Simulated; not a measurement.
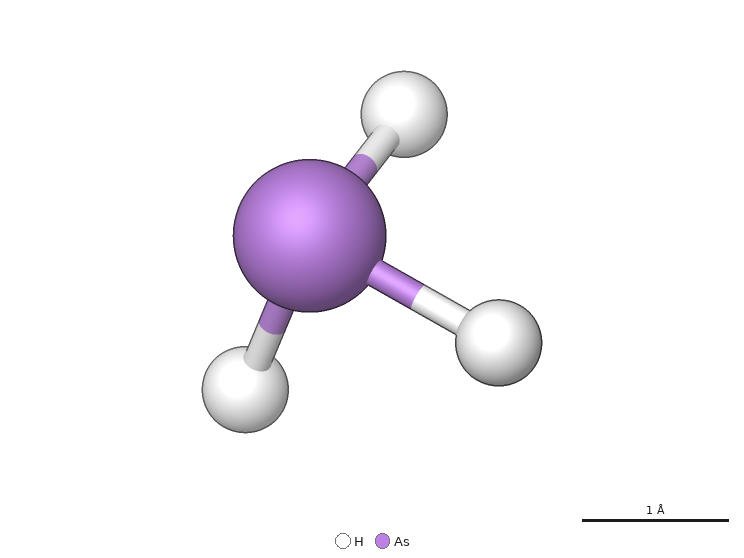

Rendered structure (ball-and-stick style).

Question: Give the formula.

Answer: AsH3, 4 atoms: 1 arsenic and 3 hydrogen.

Question: How many atoms are distinct by symmetry?

Answer: 2: 3 H, 1 As.

Question: How many bonds of each kind are drawn?

Answer: 3 As–H. Sticks follow a distance rule.

Question: Which point group does it belong to?

Answer: C3v.

More results for the same structure follow; atom numbers are the same in all pictures, views and colours differ. Computed geometry: PBE0-D4/def2-TZVP optimisation.

### Vibrations

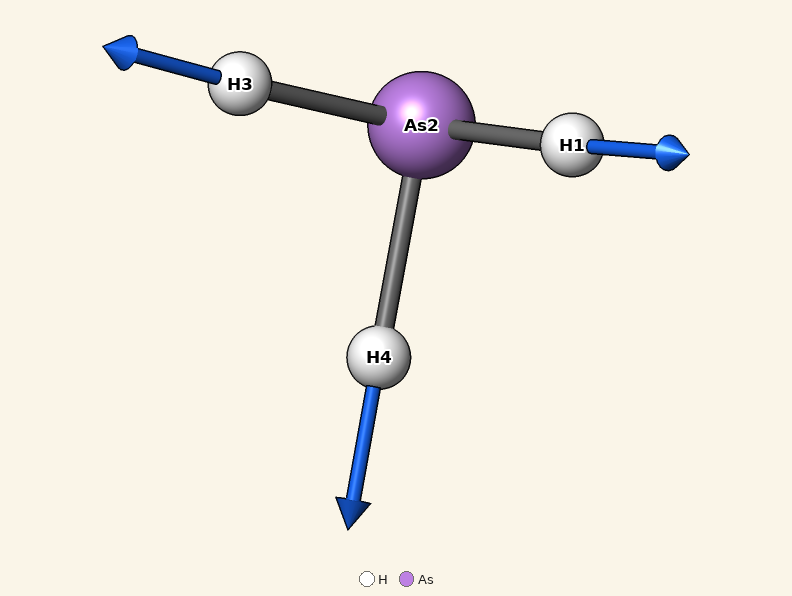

The arrows show one normal mode. Harmonic vibrations computed with RKS PBE0-D4/def2-TZVP at a stationary point of the same level.

Question: Describe the motion.

Answer: Mostly in-phase stretching of 3 As–H bonds.

Question: At what wavenumber does it lie?

Answer: 2215 cm⁻¹; it is mode 4 of 6 counted from the lowest.

### Charges

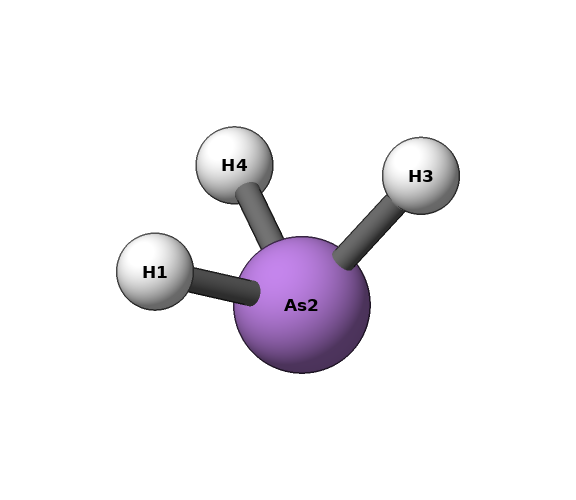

The questions are on Mulliken charges. Level of theory: RKS PBE0-D4/def2-TZVP.

Give the Mulliken charges atom by atom.

```
atom  value (e)
  H1       0.07
 As2      −0.21
  H3       0.07
  H4       0.07
```

### Dipole moment

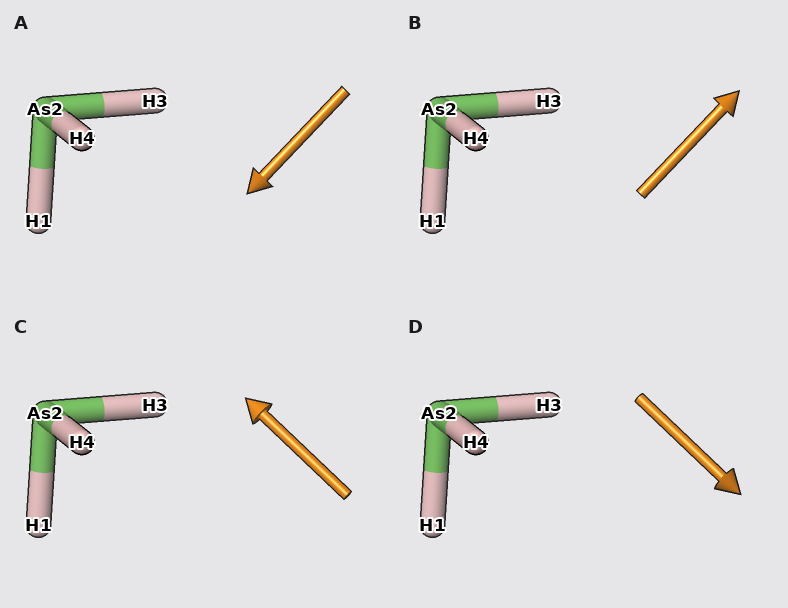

The same molecule four times, each with an arrow. Method: RKS PBE0-D4/def2-TZVP.

Question: Which arrow points along the dipole moment, from the negative to the positive end?

Answer: D. The dipole moment is 0.34 D; it points from the side of As2 to the side of H1, H3, H4 (the outermost atoms at the two ends).

Mulliken values depend strongly on the basis set and can even reverse the polarity of a bond.

Wall-clock times with 4 atoms in the input: PBE0-D4/def2-TZVP relaxation, 1.1 s; PBE0-D4/def2-TZVP vibrational analysis, 3.5 s. They ran on 8 threads of Arm Neoverse V2. Launch command: `dft run in.yaml --threads 8 --pin off --events-out ev --progress --plain --max-ram 19148MiB`. Each time covers all that its run computed. The hosts were shared, and the program was a development build.
